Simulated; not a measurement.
# CH4F2Si: molecular dynamics, part 2 of 2

Purpose: to follow the molecule's vibrations and see whether its bonds hold. The start is relaxed first. Runs: 150 steps of 0.5 fs at constant energy, with velocities drawn for 700 K; 150 steps of 0.5 fs under a Langevin thermostat at 2000 K. SMILES of the start: C[SiH](F)F.

RKS B3LYP-D4/6-31G*.

### 7 Run 2

150 steps of 0.5 fs under a Langevin thermostat at 2000 K, from the relaxed start. H is given a mass of 3.016 u.

The input, input.yaml:

```yaml
crystal:
  periodic: [false, false, false]
  atoms:
    - { symbol: Si, position_ang: [-0.002161, -0.026079, 0.017272] }
    - { symbol: H, position_ang: [0.378658, -0.119494, 1.446048] }
    - { symbol: F, position_ang: [1.332701, 0.234608, -0.837739] }
    - { symbol: F, position_ang: [-0.937327, 1.267386, -0.165251] }
    - { symbol: C, position_ang: [-0.878426, -1.529328, -0.629092] }
    - { symbol: H, position_ang: [-1.78897, -1.72723, -0.052273] }
    - { symbol: H, position_ang: [-1.164611, -1.399109, -1.678475] }
    - { symbol: H, position_ang: [-0.236363, -2.414753, -0.56079] }
basis:
  gaussian: { orbitals: "6-31G*" }
hamiltonian:
  xc: b3lyp
  dispersion: d4
md:
  timestep: 0.5
  n_steps: 150
  ensemble: nvt_langevin
  temperature: 2000.0
  initial_velocities: maxwell_boltzmann
  seed: 632156
  friction: 0.02
  masses: [{ species: H, mass: 3.016 }]
```

Command:

```console
dft run input.yaml --threads 1 --pin off --max-ram 2048MiB --backend cpu --events-out ev --progress --plain --runs-dir out
```

The log of the run, cut to the lines that bear on the results:

```text
Warning: RAYON_NUM_THREADS=1 ignored (pool sized by the plan → 1); use --threads N
[...]
Functional definition: B3LYP
[...]
744 factors; integrals over basis functions are off by at most 5.1e-4 eV
[...]
mean field -14417.29553453 eV, -529.8258384999 hartree, gradient 5.0e-6 eV, S^2 0.000000; 0 other end points of the search recorded, 0 dependent functions left out
[...]
reference -14417.29573946 eV, -529.8258460311 hartree; 21, 21 occupied and 51, 51 virtual orbitals, 744 factors
md step     0: t =     0.00 fs  T =  1750.0 K  F+E_penalty+E_count = -14417.49704939 eV  E_kin = 1.809640 eV  (24 SCF iters)
[...]
md step    18: t =     9.00 fs  T =  1153.7 K  F+E_penalty+E_count = -14416.87996059 eV  E_kin = 1.193070 eV  (24 SCF iters, 3 dispersion substeps)
[...]
md step    36: t =    18.00 fs  T =  1958.4 K  F+E_penalty+E_count = -14416.97053654 eV  E_kin = 2.025167 eV  (24 SCF iters, 3 dispersion substeps)
[...]
md step    54: t =    27.00 fs  T =  1522.2 K  F+E_penalty+E_count = -14416.34498435 eV  E_kin = 1.574063 eV  (25 SCF iters, 3 dispersion substeps)
[...]
md step    72: t =    36.00 fs  T =  1747.2 K  F+E_penalty+E_count = -14416.83256271 eV  E_kin = 1.806753 eV  (24 SCF iters, 3 dispersion substeps)
md step    73: t =    36.50 fs  T =  1582.5 K  F+E_penalty+E_count = -14416.80433998 eV  E_kin = 1.636402 eV  (24 SCF iters, 3 dispersion substeps)
md step    74: t =    37.00 fs  T =  1609.5 K  F+E_penalty+E_count = -14416.76966324 eV  E_kin = 1.664315 eV  (24 SCF iters, 3 dispersion substeps)
```

### 8 More of the same log: dynamics from the start

Output, continued, cut to the lines that bear on the results:

```text
md step    75: t =    37.50 fs  T =  1415.7 K  F+E_penalty+E_count = -14416.72468936 eV  E_kin = 1.463962 eV  (24 SCF iters, 3 dispersion substeps)
[...]
md step    94: t =    47.00 fs  T =  1150.0 K  F+E_penalty+E_count = -14415.89905726 eV  E_kin = 1.189145 eV  (24 SCF iters, 3 dispersion substeps)
[...]
md step   113: t =    56.50 fs  T =  1822.0 K  F+E_penalty+E_count = -14416.71662765 eV  E_kin = 1.884057 eV  (25 SCF iters, 3 dispersion substeps)
[...]
md step   132: t =    66.00 fs  T =  1349.3 K  F+E_penalty+E_count = -14415.42943211 eV  E_kin = 1.395331 eV  (26 SCF iters, 3 dispersion substeps)
[...]
md step   149: t =    74.50 fs  T =  2450.3 K  F+E_penalty+E_count = -14416.06814966 eV  E_kin = 2.533850 eV  (24 SCF iters, 3 dispersion substeps)
[...]
md step   150: t =    75.00 fs  T =  2598.7 K  F+E_penalty+E_count = -14416.31973577 eV  E_kin = 2.687252 eV  (25 SCF iters, 3 dispersion substeps)
Total energy: -14416.31994304 eV, -529.7899861740 hartree
Atom 0 at    -0.044486    -0.318562    -0.226032 Å, force     3.194033    -0.746771    -0.791775 eV/Å
Atom 1 at     0.569491    -0.747337     1.129252 Å, force    -0.126886     0.653004    -0.995228 eV/Å
Atom 2 at     1.119958     0.031420    -1.406496 Å, force    -1.653894    -0.408828     1.890528 eV/Å
Atom 3 at    -0.865777     1.006863     0.017170 Å, force    -0.601119     0.618169    -0.085780 eV/Å
Atom 4 at    -0.993819    -1.798981    -0.675716 Å, force     1.147272    -3.199977     1.917065 eV/Å
Atom 5 at    -1.932080    -1.761678    -0.166154 Å, force    -0.591475     0.053490     1.920421 eV/Å
Atom 6 at    -1.474492    -2.138120    -1.506460 Å, force    -0.501945     0.114064    -4.014205 eV/Å
Atom 7 at    -0.465301    -2.877743    -0.415144 Å, force    -0.865985     2.916848     0.158974 eV/Å
Dipole moment:    -0.288524    -0.395218     0.107196 e Å
```

It took 6.5 min on 1 thread of Arm Neoverse V1, shared host; peak memory 0.13 GiB.

### 9 What the atoms did

One step in 8; energies are changes from step 0:

```tsv
time (fs)	T (K)	potential energy change (meV/atom)
0.0	1750	0.0
4.0	709	92.7
8.0	980	88.7
12.0	1114	104.7
16.0	1959	74.8
20.0	1807	124.9
24.0	1250	198.7
28.0	1370	132.8
32.0	1121	118.1
36.0	1747	83.1
40.0	1191	123.5
44.0	1922	116.7
48.0	935	206.3
52.0	1416	157.1
56.0	1666	106.5
60.0	2096	139.4
64.0	1041	282.9
68.0	1910	197.3
72.0	1403	296.9
75.0	2599	147.2
```

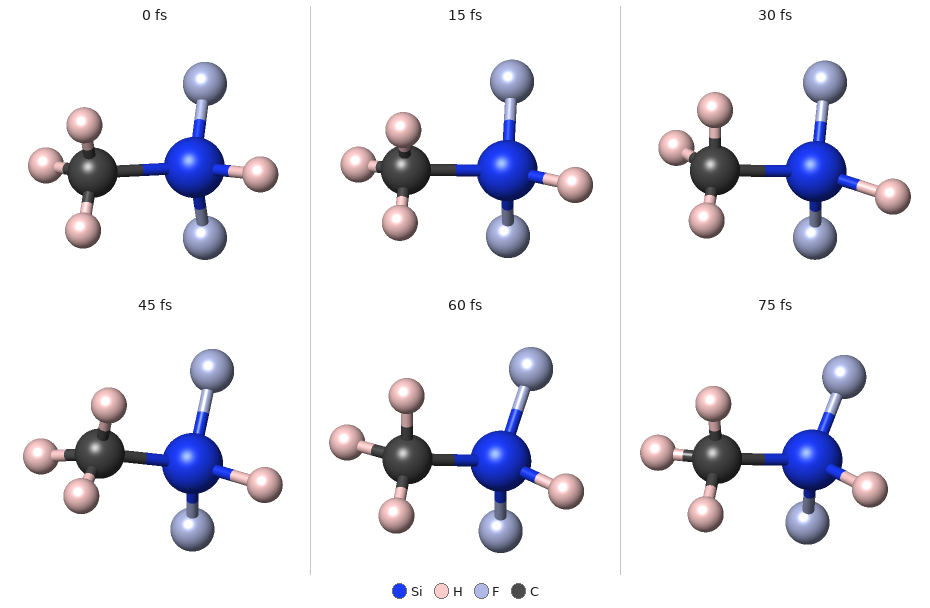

The system at six times, viewed from a chosen angle. Sticks join atoms within a bonding distance in each frame.

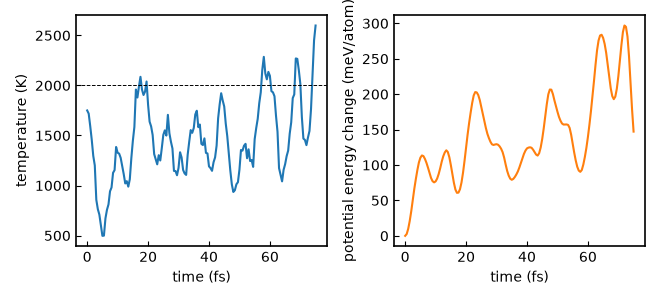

Time series of the run, each on its own scale. The dashed line is the set temperature.

### 10 Frames from the trajectory

Extended XYZ, with forces in eV/Å:

```xyz
8
time_fs=9.5 T=1385 dE=0.6040
Si    0.020   -0.048    0.040    1.781    0.787   -2.142
H     0.551   -0.182    1.391   -0.132    0.047    0.481
F     1.309    0.221   -0.954   -0.752   -0.026    0.926
F    -0.951    1.201   -0.168   -0.087    0.528    0.489
C    -0.871   -1.432   -0.664   -0.056   -3.499    1.143
H    -1.649   -1.752    0.075   -0.510    0.651   -1.129
H    -1.062   -1.510   -1.723   -1.179    1.098   -0.388
H    -0.342   -2.407   -0.658    0.933    0.414    0.621
8
time_fs=19.0 T=1938 dE=0.7140
Si    0.125   -0.123    0.004   -1.455    3.072   -1.317
H     0.712   -0.048    1.350   -0.066   -0.357    0.210
F     1.299    0.172   -1.047    0.407    0.102    0.130
F    -0.979    1.121   -0.162    1.332   -0.822    0.546
C    -0.823   -1.490   -0.672   -0.893   -2.599    0.572
H    -1.777   -1.603   -0.071    1.070   -0.174   -0.239
H    -1.262   -1.339   -1.734    1.566   -0.489    1.444
H    -0.105   -2.415   -0.419   -1.960    1.267   -1.345
8
time_fs=28.0 T=1370 dE=1.0623
Si    0.125   -0.162   -0.057    0.159   -0.438    1.349
H     0.903   -0.119    1.317   -1.016   -0.203   -1.076
F     1.303    0.098   -1.086    0.516    0.417   -0.707
F    -0.977    1.004   -0.083    0.171    0.439    0.001
C    -0.858   -1.659   -0.618   -1.552    4.334   -1.422
H    -1.850   -1.413   -0.227    0.041   -1.499    1.780
H    -1.330   -1.286   -1.626    2.186   -1.465    0.446
H    -0.261   -2.518   -0.460   -0.504   -1.585   -0.371
8
time_fs=37.5 T=1416 dE=0.7724
Si    0.100   -0.196   -0.092    3.900   -2.075   -2.227
H     0.822   -0.238    1.122    0.462   -0.125    1.452
F     1.369    0.028   -1.181   -1.912    0.116    1.073
F    -0.926    0.943   -0.017   -1.683    2.656   -0.157
C    -0.914   -1.625   -0.600    0.033   -2.618    1.877
H    -1.795   -1.448    0.111    0.552   -0.625   -1.340
H    -1.154   -1.487   -1.654   -0.486   -0.299   -0.003
H    -0.508   -2.760   -0.382   -0.865    2.969   -0.674
8
time_fs=47.0 T=1150 dE=1.5980
Si    0.136   -0.275   -0.197   -3.140    1.005    6.169
H     0.813   -0.339    1.271   -0.720   -0.082   -1.635
F     1.304   -0.084   -1.134    2.809    0.939   -3.064
F    -0.949    0.986    0.020    1.585   -1.126   -0.939
C    -0.930   -1.681   -0.569   -2.694    4.120   -3.070
H    -1.693   -1.769    0.213   -1.077    0.955   -0.800
H    -1.165   -1.775   -1.728   -0.675    0.792    2.338
H    -0.610   -2.570   -0.446    3.911   -6.603    1.001
8
time_fs=56.0 T=1666 dE=0.8520
Si    0.084   -0.352   -0.217   -1.297    2.802    2.951
H     0.834   -0.403    1.084   -0.444   -0.257   -0.149
F     1.304   -0.128   -1.201    0.062    0.355   -1.177
F    -0.950    1.046    0.048    2.076   -2.672   -1.156
C    -0.985   -1.785   -0.591    1.500   -3.002    2.463
H    -1.833   -1.787    0.128    0.194    0.097   -0.662
H    -1.275   -1.821   -1.596   -0.893   -0.125   -1.632
H    -0.407   -2.857   -0.356   -1.198    2.801   -0.639
8
time_fs=65.5 T=1294 dE=2.1678
Si   -0.031   -0.314   -0.207    3.832   -1.941   -1.350
H     0.753   -0.617    1.010   -0.149    0.396    0.336
F     1.261   -0.077   -1.328   -2.646    0.021    1.572
F    -0.893    0.997    0.017   -0.483    0.215   -0.417
C    -0.896   -1.964   -0.551   -8.140    6.961   -3.531
H    -2.031   -1.743   -0.133    2.909   -1.498    0.809
H    -1.637   -1.876   -1.652    3.152   -0.580    1.942
H    -0.383   -2.817   -0.464    1.525   -3.574    0.638
8
time_fs=75.0 T=2599 dE=1.1773
Si   -0.044   -0.319   -0.226    3.194   -0.747   -0.792
H     0.570   -0.747    1.129   -0.127    0.653   -0.995
F     1.120    0.031   -1.407   -1.654   -0.409    1.891
F    -0.866    1.007    0.017   -0.601    0.618   -0.086
C    -0.994   -1.799   -0.676    1.147   -3.200    1.917
H    -1.932   -1.762   -0.166   -0.592    0.053    1.920
H    -1.474   -2.138   -1.506   -0.502    0.114   -4.014
H    -0.465   -2.878   -0.415   -0.866    2.917    0.159
```

Reading of run 2. Against a set 2000 K the second half averages 1568 K with a spread of 390 K. No bond forms or breaks.

### 11 Outcome

This closing draws on all 2 parts.

```
                                 quantity                                     value
                  relaxation of the start                   7 moves, 0.103 eV lower
                            run 1: length                       150 steps of 0.5 fs
  run 1: temperature, first and last step                             700 and 315 K
          run 1: temperature, second half             mean 349 K, from 173 to 538 K
     run 1: potential energy, second half   +34 meV/atom from this run's first step
run 1: largest change of the total energy                             0.37 meV/atom
            run 1: bonds formed or broken                                         0
                            run 2: length                       150 steps of 0.5 fs
  run 2: temperature, first and last step                           1750 and 2599 K
          run 2: temperature, second half           mean 1568 K, from 935 to 2599 K
     run 2: potential energy, second half  +177 meV/atom from this run's first step
            run 2: bonds formed or broken                                         0
```

Mean temperatures of the second halves: 349 K, 1568 K. No bond formed or broke in any run. 75 fs on 8 atoms is far too short and small for converged averages.
